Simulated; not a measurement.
**Run report: CrCl3, single-point calculation**

The run: single-point calculation of CrCl3 (C2/m, 8 atoms in the cell). Method and program: DFT, PBE, dispersion d3bj, plane waves, PAW, Ueff = 3.7 eV on Cr d, spin-polarised.

Figures and captions count atoms from 1; the log counts them from 0 in places.

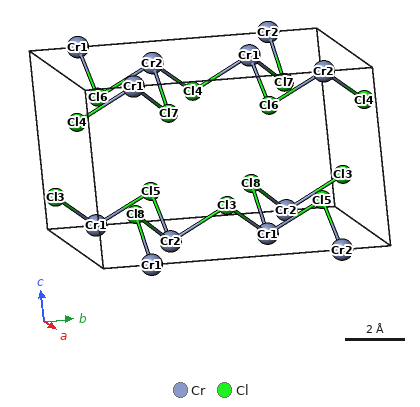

Fig. 1: The structure as given in the input (ball-and-stick view of the cell 2 times as large as that of the calculation, set on its symmetry axes, seen slightly off an axis; atoms are numbered from 1 in the order of the input).

Input file
```yaml
crystal:
  lattice:
    - [2.98, -5.1593, 0.0]
    - [2.98, 5.1593, 0.0]
    - [-1.94481112, 0.0, 5.79897048]
  atoms:
    - { symbol: Cr, position: [0.8312, 0.1688, 0.0], spin: 3.0 }
    - { symbol: Cr, position: [0.1688, 0.8312, 0.0], spin: 3.0 }
    - { symbol: Cl, position: [0.2187, 0.2187, 0.228] }
    - { symbol: Cl, position: [0.7813, 0.7813, 0.772] }
    - { symbol: Cl, position: [0.9247, 0.5747, 0.2259] }
    - { symbol: Cl, position: [0.0753, 0.4253, 0.7741] }
    - { symbol: Cl, position: [0.4253, 0.0753, 0.7741] }
    - { symbol: Cl, position: [0.5747, 0.9247, 0.2259] }
basis:
  ecutwfc: 300
  ecutrho_ratio: 4
kpoints:
  mp_grid: { grid: [3, 3, 3] }
hamiltonian:
  xc: pbe
  hubbard: { sites: [{ species: Cr, l: d, u_eff: 3.7 }] }
  dispersion: d3bj
scf:
  occupations: { method: gaussian, width: 0.05 }
output:
  forces: true
  stress: true
  eigenvalues: true
  populations: true
  hubbard: { sites: [{ species: Cr, l: d }] }
magnetization:
  spin_polarized: true
```

Run on 4 threads of Intel Xeon @ 2.50GHz (Skylake/Cascade Lake), 12 GiB of memory available, shared host.

Command:
```bash
dft run input.yaml --threads 4 --pin off --max-ram 10240MiB --backend cpu --events-out ev --progress --plain --runs-dir out
```

What the program printed
```
Warning: basis.ecutwfc = 300 eV is below the records' recommended 420 eV, and the density's cutoff is lower with it unless basis.ecutrho_ratio is high enough to keep the records' density cutoff: compare with a run at a higher cutoff
Warning: basis.ecutrho_ratio = 4 (ecutrho = 1200 eV) is below the records' recommended 1680 eV
Cr: projections on atomic orbitals take those of the free atom [Ne] 3s2 3p6 3d5 4s1, of charge +0.00 (hamiltonian.pseudopotentials.projection_atoms); the dataset's partial waves leave at most 7.0e-7 of an orbital's norm unspanned inside its sphere
Cl: projections on atomic orbitals take those of the free atom [Ne] 3s2 3p5, of charge +0.00 (hamiltonian.pseudopotentials.projection_atoms); the dataset's partial waves leave at most 2.1e-7 of an orbital's norm unspanned inside its sphere
Engine: dft, x86_64-unknown-linux-gnu
Pseudopotentials: kind: paw
Pseudopotential: Cr, paw, valence charge 14, recommended cutoff 420 eV (normal), Cr.paw
Pseudopotential: Cl, paw, valence charge 7, recommended cutoff 420 eV (normal), Cl.paw
Functional definition: PBE
  parameter kappa = 0.804
  parameter beta = 0.06672455060314922
  exchange = pbe_x(kappa = kappa, mu = beta*pi^2/3)
  correlation = pbe_c(beta = beta)
Crystal: 8 atoms, lattice volume = 178.315 Å³
Basis set: ecut = 300 eV, 2095 PW (Γ), exchange–correlation on 72×72×72 points (8 copies of the dense FFT grid, shifted against one another)
Bands: 46, of which v1, the nominal top of the filled ones, is band 35 counted from 1 (34 counted from 0)
Symmetry: 4 space group operations
Space group: C2/m (ITA 12), of the structure as read, at distance tolerance 5.6e-5 Å
Magnetic group: BNS 12.58 (UNI 65), of the structure as read, at distance tolerance 5.6e-5 Å
k-points: 10 of 27
Non-local potential: Cr, projectors of the file, l = 0: 3, l = 1: 2, l = 2: 3, l = 3: 1
Non-local potential: Cl, projectors of the file, l = 0: 2, l = 1: 2, l = 2: 2
PAW form: soft (Blöchl's): semilocal exchange-correlation on the pseudo side does not see the compensation charge
PAW one-centre angular grid: Cr, 590 points (default); XC on 64 Gauss nodes
PAW one-centre angular grid: Cl, 110 points (default); XC on 64 Gauss nodes
Initial density: superposition of atomic densities (chi_scale 0.1, normalization cell, long waves kept (reshape's long-wave potential 0.15 eV rms))
Starting moments: Σ|m| = 6 μB on 2 of 8 sites
Initial wavefunctions: pseudopotential atomic-orbital guess
Functional: x = pbe(κ = 0.804, μ = 0.2195149727645171), c = pbe(β = 0.06672455060314922)
SCF iter   1: F=—  HF=-13240.947450 eV  |F-HF|=—  |Δ(HF+E_count)|=         —  Δρ=6.72e-2 (↑6.72e-2 ↓4.01e-2)  dr2=3.57e1  dr2_m=6.61e-1  M=6.000 μB ∫|m|=7.939 μB  β_m=1.00  ethr=3.10e-3  ⟨swp⟩=8.8  Hψ=4027  notcnv=0
preconditioner: auto → Resta (q_TF=auto, 2.335 Å⁻¹)  ε∞=5.7  [insulator: Δε(μ)=0.586 eV  Ē_g=9.413 eV  σ=0.050 eV  W_gap=1.00  n_scr=38 (ndim 8)  ℏωp=20.4 eV  f_vac=0.053  D(μ)=0.00/eV (n_scr^D=0)  ε∞_Penn≈5.7]
spin=Collinear: Resta preconditioning applied to the charge; magnetization (m = ρ↑ − ρ↓) channel mixes plain (no charge-response kernel on spin).
SCF iter   2: F=—  HF=-13237.709208 eV  |F-HF|=—  |Δ(HF+E_count)|=    3.24e0  Δρ=2.48e-2 (↑2.48e-2 ↓1.21e-2)  dr2=2.22e0  dr2_m=1.34e-1  M=6.000 μB ∫|m|=7.653 μB  β_m=1.00  ethr=3.10e-3  ⟨swp⟩=3.0  Hψ=2040  notcnv=0  defer=80
SCF iter   3: F=—  HF=-13238.132466 eV  |F-HF|=—  |Δ(HF+E_count)|=   4.23e-1  Δρ=1.18e-2 (↑1.18e-2 ↓1.08e-2)  dr2=1.04e0  dr2_m=4.38e-3  M=6.000 μB ∫|m|=7.682 μB  β_m=1.00  ethr=3.10e-3  ⟨swp⟩=2.8  Hψ=1411  notcnv=0  defer=80
SCF iter   4: F=—  HF=-13238.271625 eV  |F-HF|=—  |Δ(HF+E_count)|=   1.39e-1  Δρ=8.72e-3 (↑8.72e-3 ↓3.34e-3)  dr2=2.63e-1  dr2_m=1.69e-2  M=6.000 μB ∫|m|=7.766 μB  β_m=1.00  ethr=1.48e-3  ⟨swp⟩=2.0  Hψ=1712  notcnv=0  defer=80
SCF iter   5: F=—  HF=-13238.440266 eV  |F-HF|=—  |Δ(HF+E_count)|=   1.69e-1  Δρ=1.11e-2 (↑1.11e-2 ↓2.69e-3)  dr2=4.17e-1  dr2_m=3.22e-2  M=6.000 μB ∫|m|=7.466 μB  β_m=0.30  ethr=3.76e-4  ⟨swp⟩=3.0  Hψ=1857  notcnv=0  defer=80
SCF iter   6: F=—  HF=-13238.520212 eV  |F-HF|=—  |Δ(HF+E_count)|=   7.99e-2  Δρ=5.40e-3 (↑5.40e-3 ↓7.90e-4)  dr2=7.44e-2  dr2_m=1.12e-2  M=6.000 μB ∫|m|=7.445 μB  β_m=1.00  ethr=3.76e-4  ⟨swp⟩=2.1  Hψ=1261  notcnv=0  defer=80
SCF iter   7: F=—  HF=-13238.581290 eV  |F-HF|=—  |Δ(HF+E_count)|=   6.11e-2  Δρ=8.29e-4 (↑8.29e-4 ↓6.14e-4)  dr2=1.52e-3  dr2_m=3.39e-4  M=6.000 μB ∫|m|=7.398 μB  β_m=0.30  ethr=1.06e-4  ⟨swp⟩=2.3  Hψ=1503  notcnv=0  defer=80
SCF iter   8: F=—  HF=-13238.615008 eV  |F-HF|=—  |Δ(HF+E_count)|=   3.37e-2  Δρ=8.62e-4 (↑7.85e-4 ↓8.62e-4)  dr2=3.50e-3  dr2_m=3.17e-4  M=6.000 μB ∫|m|=7.360 μB  β_m=0.30  ethr=2.17e-6  ⟨swp⟩=2.0  Hψ=1669  notcnv=0  defer=80
Mixer restart at iter 8: flushing history
spin-set hold released at iteration 8 (site moments contracting): the magnetisation degrees of freedom join the quasi-Newton model from the next iteration; the mixer history was flushed
SCF iter   9: F=—  HF=-13238.632820 eV  |F-HF|=—  |Δ(HF+E_count)|=   1.78e-2  Δρ=1.12e-3 (↑1.12e-3 ↓5.52e-4)  dr2=1.22e-3  dr2_m=1.12e-3  M=6.000 μB ∫|m|=7.304 μB  β_m=0.65  ethr=2.17e-6  ⟨swp⟩=2.5  Hψ=1436  notcnv=0  defer=80
SCF iter  10: F=—  HF=-13238.655000 eV  |F-HF|=—  |Δ(HF+E_count)|=   2.22e-2  Δρ=1.36e-3 (↑1.36e-3 ↓7.45e-4)  dr2=1.44e-3  dr2_m=1.79e-3  M=6.000 μB ∫|m|=7.221 μB  β_m=0.82  ethr=1.74e-6  ⟨swp⟩=2.0  Hψ=1589  notcnv=0  defer=80
SCF iter  11: F=—  HF=-13238.664856 eV  |F-HF|=—  |Δ(HF+E_count)|=   9.86e-3  Δρ=9.95e-4 (↑9.95e-4 ↓3.71e-4)  dr2=9.24e-4  dr2_m=7.46e-4  M=6.000 μB ∫|m|=7.102 μB  β_m=0.91  ethr=1.74e-6  ⟨swp⟩=2.0  Hψ=1563  notcnv=0  defer=80
SCF iter  12: F=—  HF=-13238.665403 eV  |F-HF|=—  |Δ(HF+E_count)|=   5.48e-4  Δρ=1.09e-4 (↑9.57e-5 ↓1.09e-4)  dr2=7.77e-5  dr2_m=1.28e-6  M=6.000 μB ∫|m|=7.062 μB  β_m=0.89  ethr=1.32e-6  ⟨swp⟩=2.0  Hψ=1524  notcnv=0  defer=80
SCF iter  13: F=—  HF=-13238.665395 eV  |F-HF|=—  |Δ(HF+E_count)|=   8.37e-6  Δρ=1.46e-5 (↑1.46e-5 ↓6.64e-6)  dr2=3.85e-7  dr2_m=7.73e-8  M=6.000 μB ∫|m|=7.056 μB  β_m=0.93  ethr=1.11e-7  ⟨swp⟩=2.0  Hψ=1405  notcnv=0  defer=80
SCF iter  14: F=—  HF=-13238.665395 eV  |F-HF|=—  |Δ(HF+E_count)|=   1.56e-7  Δρ=5.67e-6 (↑5.67e-6 ↓2.66e-6)  dr2=1.14e-7  dr2_m=5.88e-9  M=6.000 μB ∫|m|=7.056 μB  β_m=0.97  ethr=1.43e-10  ⟨swp⟩=13.4  Hψ=4370  notcnv=0
iter 15 met the thresholds in force, and the SCF goes on: an eigenvalue changes by 0.13 meV, over its tolerance of 0.06 meV (output.eigenvalues, Limitations)
SCF iter  15: F=-13238.665395 eV  HF=-13238.665395 eV  |F-HF|=1.82e-9  |Δ(HF+E_count)|=   2.71e-9  Δρ=7.19e-7 (↑4.27e-7 ↓7.19e-7)  dr2=3.91e-9  dr2_m=1.56e-10  M=6.000 μB ∫|m|=7.056 μB  β_m=0.98  ethr=1.43e-10  ⟨swp⟩=3.4  Hψ=2367  notcnv=0
SCF iter  16: F=-13238.665395 eV  HF=-13238.665395 eV  |F-HF|=5.04e-10  |Δ(HF+E_count)|=  9.59e-10  Δρ=3.06e-7 (↑3.06e-7 ↓2.07e-7)  dr2=7.36e-10  dr2_m=6.86e-12  M=6.000 μB ∫|m|=7.055 μB  ethr=5.59e-12  ⟨swp⟩=1.0  Hψ=2216  notcnv=0
WARN: dispersion: an atom stands within reach of a switch of its C6 between two reference coordination numbers of its element: through that C6 alone, e_disp changes by 0.025 eV or more while the distances to its neighbours run over a stretch of 0.05 Å that contains this geometry (sites counted from 0 in the run's list of atoms or, in a supercell that it derives, in that cell's: here a list of 8) — site 0 (Cr): coordination number 6.045 (about 5.89 to 6.20 with every neighbour 0.05 Å farther or nearer), switch near 6.223 between the references 1.827 (weight 1.00) and 10.619 (weight 0.00), e_disp changing by some 0.03 eV; site 1 (Cr): coordination number 6.045 (about 5.89 to 6.20 with every neighbour 0.05 Å farther or nearer), switch near 6.223 between the references 1.827 (weight 1.00) and 10.619 (weight 0.00), e_disp changing by some 0.03 eV; some 0.05 eV in sum. This is how the published method behaves, and the energy and the forces stay consistent. Where you compare this geometry's total energy with another's, compare their components.e_disp too, and, where the geometries are yours to choose, keep both on one side of the switch, which a site's coordination number tells: a relaxation that ends in reach of it can search the other side under relax.adjacent_minimum: search, except where no move that the cell, the constraints and the symmetry allow carries the atom there
SCF 1 converged in 16 iterations: F = -13238.665395 eV  dr2 = 7.36e-10
  greatest PAW one-centre occupation: 1.000 electrons in one spin orbital (limit 2), on the Cr atom at site 1 (counted from 0), in its partial waves of l = 0
```

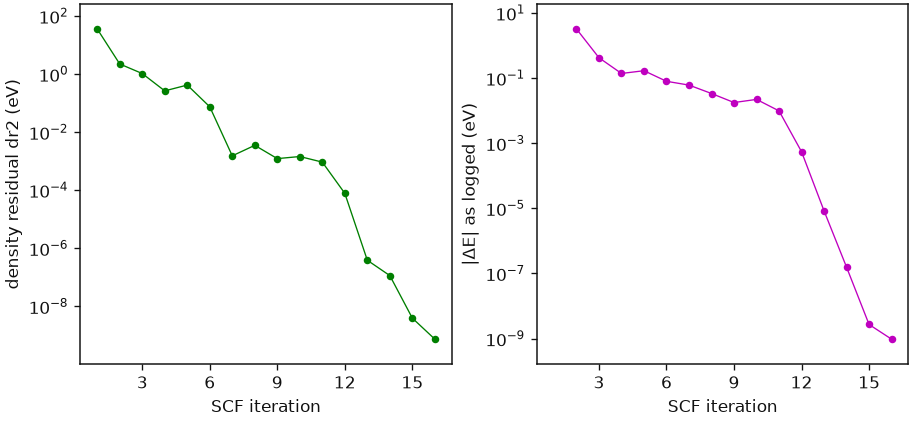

Fig. 2: Convergence of the self-consistent field: density residual dr2 and size of the energy change against the SCF iteration. The residual comes down, with one marked jump up, by a factor of about 2.5, at step 8.

```
SCF converged after 16 iterations
an eigenvalue changed by more than its tolerance at an iteration that met the thresholds in force, so the SCF went on 1 time: the last check found none over its tolerance
Magnetization: 6.0000 μB (38.0000 up, 32.0000 down)
Absolute magnetization: 7.0515 μB (∫|ρ↑−ρ↓|, with the PAW one-centre terms)
Spin contamination: 0.1611 ħ² per cell (⟨S²⟩ above its minimum at these occupations)
Per-site moments (μB) at R_I (Å): [(2.7984425679186433, 0.9598053356226296), (2.7984425679186424, 0.9598053356226296), (-0.06289857900277905, 0.9692940558516194), (-0.06289857900277825, 0.9692940558516194), (-0.05803871193589915, 0.9598053356226296), (-0.05803871193589919, 0.9598053356226296), (-0.05803871193589918, 0.9598053356226296), (-0.05803871193589926, 0.9598053356226296)]
Free energy (F): -13238.665395 eV
Harris-Foulkes:  -13238.665395 eV  (|F-HF|=5.04e-10)
Internal energy: -13238.665395 eV  (E = F + TS)
E sigma→0 (E₀):  -13238.665395 eV
Fermi energy:    4.609885 eV
--- Per-component energies (eV) ---
  E_band       = -806.696663
  E_kinetic    = 1649.404518
  E_local      = -6850.361068  (includes V_loc(G=0)·N_el)
  E_nonlocal   = 338.408001
  E_hartree    = 2811.025599
  E_xc         = -919.616975
  E_vxc        = -1085.002202  (∫ρ·V_xc dr)
  E_hubbard    = 4.028477  (on-site DFT+U / exact-exchange correction)
  E_vhub       = -8.653675  (the Hubbard potential's part of the band-sum identity)
  E_paw        = -6353.140019  (= ΣΔE_a)
  E_vpaw       = -472.547633  (= ΣTr[D̂ρ^β])
  E_aug_tail   = 0.006529  (compensation charges beyond the density's cutoff)
  E_ewald      = -3916.400403
  E_disp       = -2.020055  (pairwise vdW)
  E_smearing   = -0.000000  (= −TS)
  E_closure    = -0.000000  (closes the sum)
  Σ components = -13238.665395   (vs F -13238.665395, Δ=0.00e0)
--- Forces (eV/Å), atoms counted from 1 ---
  atom   1  Cr     0.00000000    -0.31817904     0.00000000
  atom   2  Cr    -0.00000000     0.31817904     0.00000000
  atom   3  Cl     0.19220500     0.00000000     0.35047762
  atom   4  Cl    -0.19220500    -0.00000000    -0.35047762
  atom   5  Cl    -0.09724251     0.15915809     0.40190750
  atom   6  Cl     0.09724251    -0.15915809    -0.40190750
  atom   7  Cl     0.09724251     0.15915809    -0.40190750
  atom   8  Cl    -0.09724251    -0.15915809     0.40190750
  max |Σ_I F_I| component: 4.16e-17 eV/Å
--- Stress (GPa, compression-positive) ---
        2.604964      -0.000000       0.009581
       -0.000000       2.039916      -0.000000
        0.009581      -0.000000       2.413031
  P = ⅓ Tr σ = 2.3526 GPa (23.526 kbar)
--- Band table (eV; the first three rows and the last of 20) ---
  k-point 0 ↑: bands = ["-69.0762", "-69.0746", "-40.3840", "-40.3806", "-40.3727", "-40.3669", "-40.3663", "-40.3661", "-11.2695", "-10.1887", "-10.1279", "-10.0645", "-10.0381", "-9.9613", "-1.4114", "-1.1094", "-0.7497", "-0.7028", "-0.6152", "-0.5891", "0.3474", "0.4343", "0.5268", "0.6938", "1.0333", "1.0396", "1.3211", "1.7800", "1.8224", "2.0268", "2.3301", "2.4838", "2.4974", "2.9038", "3.0335", "3.0961", "3.2706", "3.2762", "5.9038", "5.9709", "6.1405", "6.2060", "10.3019", "11.3905", "12.0256", "12.8548"]
  k-point 1 ↑: bands = ["-69.0764", "-69.0746", "-40.3844", "-40.3805", "-40.3731", "-40.3672", "-40.3671", "-40.3671", "-11.1787", "-10.3219", "-10.1263", "-10.0685", "-10.0400", "-9.9564", "-1.1048", "-1.0254", "-0.7841", "-0.7046", "-0.6064", "-0.5979", "0.3866", "0.3872", "0.5262", "0.7197", "1.0786", "1.1027", "1.3189", "1.7140", "1.7424", "1.9623", "2.2000", "2.3532", "2.4359", "2.8313", "2.9481", "3.0283", "3.2173", "3.2544", "5.9095", "5.9843", "6.2039", "6.2063", "11.2872", "11.5855", "11.9659", "12.8507"]
  k-point 2 ↑: bands = ["-69.0759", "-69.0750", "-40.3827", "-40.3798", "-40.3720", "-40.3694", "-40.3684", "-40.3651", "-11.0148", "-10.4027", "-10.1323", "-10.1294", "-10.0531", "-10.0028", "-1.2884", "-1.0809", "-0.8323", "-0.5738", "-0.3993", "-0.1823", "0.1820", "0.3624", "0.5004", "0.7164", "1.1077", "1.1903", "1.2492", "1.5232", "1.8306", "1.9058", "2.0342", "2.4553", "2.6241", "2.8429", "2.8681", "3.0251", "3.1950", "3.3929", "5.8765", "5.9949", "6.0356", "6.0793", "11.6494", "12.1268", "12.5299", "12.7355"]
  k-point 9 ↓: bands = ["-65.9279", "-65.9267", "-37.2966", "-37.2906", "-37.2800", "-37.2760", "-37.2658", "-37.2634", "-10.9669", "-10.3770", "-10.2791", "-10.2156", "-10.0890", "-10.0296", "-0.6135", "-0.0644", "0.0754", "0.1325", "0.4486", "0.7895", "0.8623", "1.0540", "1.1338", "1.5433", "1.7872", "1.9494", "2.0356", "2.2474", "2.3562", "2.6913", "2.8136", "2.9062", "7.4717", "7.5565", "7.6324", "7.6566", "7.7319", "7.8523", "7.9746", "8.0841", "8.1401", "8.2264", "12.3543", "12.5767", "12.7048", "12.9925"]
Occupation matrices written to [file]
--- Löwdin populations: 8 sites ---
  site symbol       q [e]    m [muB]
     0     Cr     12.9693     3.1414
     1     Cr     12.9693     3.1414
     2     Cl      7.2870    -0.0699
     3     Cl      7.2870    -0.0699
     4     Cl      7.2749    -0.0638
     5     Cl      7.2749    -0.0638
     6     Cl      7.2749    -0.0638
     7     Cl      7.2749    -0.0638
  spilling = 0.005540 (of n_electrons = 70.000000)
--- Occupation matrices: 2 shells (run DFT+U table (all-electron-ortho-atomic); ε = 4.45e-4) ---
  Cr0 d_3D: site group C2 (2)
  Cr0 d_3D up     Tr n = 3.8141  λ = 0.424 0.425 0.988 0.989 0.989  [xz 0.66 (Eg 1.00) A(1.00) | yz 0.67 (Eg 1.00) B(1.00) | z2 1.00 (T2g 1.00) A(1.00) | 2× xy 0.33 (T2g 1.00) A(0.50)]
  Cr0 d_3D dn     Tr n = 0.7022  λ = 0.065 0.071 0.072 0.246 0.247  [z2 1.00 (T2g 1.00) A(1.00) | xy 0.66 (T2g 1.00) B(1.00) | x2-y2 0.65 (T2g 1.00) A(1.00) | yz 0.66 (Eg 1.00) B(1.00) | xz 0.65 (Eg 1.00) A(1.00)]
  Cr1 d_3D: site group C2 (2)
  Cr1 d_3D up     Tr n = 3.8141  λ = 0.424 0.425 0.988 0.989 0.989  [xz 0.66 (Eg 1.00) A(1.00) | yz 0.67 (Eg 1.00) B(1.00) | z2 1.00 (T2g 1.00) A(1.00) | 2× xy 0.33 (T2g 1.00) A(0.50)]
  Cr1 d_3D dn     Tr n = 0.7022  λ = 0.065 0.071 0.072 0.246 0.247  [z2 1.00 (T2g 1.00) A(1.00) | xy 0.66 (T2g 1.00) B(1.00) | x2-y2 0.65 (T2g 1.00) A(1.00) | yz 0.66 (Eg 1.00) B(1.00) | xz 0.65 (Eg 1.00) A(1.00)]
  Tr n, λ and their labels are of the run-group-symmetrised matrices; stabiliser: 4 of 8 elements of G0×{1,Θ} (closed), max defect 1.4e-15 at τ = 9.4e-5
```

File populations.tsv
```
# site	symbol	l	j	q_up	q_dn
# orbitals = lowdin
# n_electrons = 70.000000
# spilling = 0.005540
# projection_atom_Cr: [Ne] 3s2 3p6 3d5 4s1
# projection_atom_Cl: [Ne] 3s2 3p5
0	Cr	0_3S	-	0.997844	0.998033
0	Cr	0_4S	-	0.251405	0.219306
0	Cr	1_3P	-	2.998180	2.998671
0	Cr	2_3D	-	3.807960	0.697934
1	Cr	0_3S	-	0.997844	0.998033
1	Cr	0_4S	-	0.251405	0.219306
1	Cr	1_3P	-	2.998180	2.998671
1	Cr	2_3D	-	3.807960	0.697934
2	Cl	0_3S	-	0.948856	0.947577
2	Cl	1_3P	-	2.659678	2.730852
3	Cl	0_3S	-	0.948856	0.947577
3	Cl	1_3P	-	2.659678	2.730852
4	Cl	0_3S	-	0.947602	0.946193
4	Cl	1_3P	-	2.657937	2.723178
5	Cl	0_3S	-	0.947602	0.946193
5	Cl	1_3P	-	2.657937	2.723178
6	Cl	0_3S	-	0.947602	0.946193
6	Cl	1_3P	-	2.657937	2.723178
7	Cl	0_3S	-	0.947602	0.946193
7	Cl	1_3P	-	2.657937	2.723178
```

Summary

| quantity | value |
| --- | --- |
| outcome | converged |
| space group (tolerance 0.01 Å) | C2/m (12) |
| electrons treated | 70 |
| free energy | −13238.6654 eV |
| Fermi energy | 4.610 eV |
| gap on the k-point mesh | 2.40 eV |
| net moment of the cell | 6.00 μB |
| integrated absolute moment | 7.05 μB |
| pressure | 2.35 GPa |
| largest force (length of the vector) | 0.443 eV/Å |
| wall time | 9.4 s (CPU time 23 s) |
| peak memory | 0.59 GiB |

Remarks

Settings chosen away from the usual ones: coarse mesh, to find the state of the open shells. These settings are looser than, or depart from, a standard set-up, so the numbers are not reference values for this system. The k-point mesh is coarse (a preliminary or cheap run), so energies and forces are approximate. Notes on the run: the cutoff is below the recommended one.
